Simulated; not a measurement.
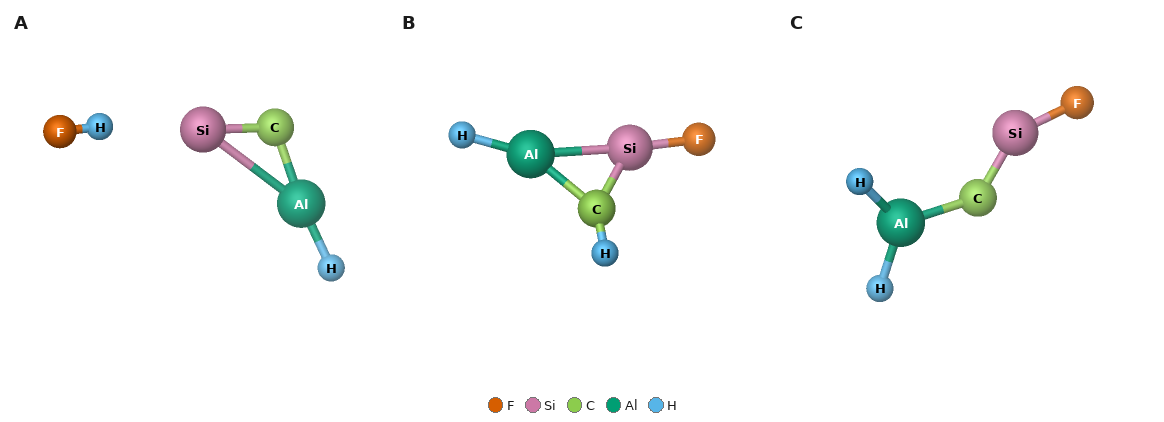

3 stationary structures of one formula. Geometries: PBE0-D4/def2-TZVP. Electronic energies: PBE-D4/def2-TZVPP, without zero-point energy. No frequency run is at hand to confirm each as a minimum.

> Rank them by energy, lowest first.

B is lowest (Cs); C lies 50.4 kcal/mol above it, A lies 63.2 kcal/mol above it (Cs).

Timing: 3 timed runs behind this (PBE-D4/def2-TZVPP; inputs of 6 atoms) took 1.8 to 2.3 s of wall time each, on 2 threads of Arm Neoverse V1. The hosts were shared, so the times are rough. The program was a development build.
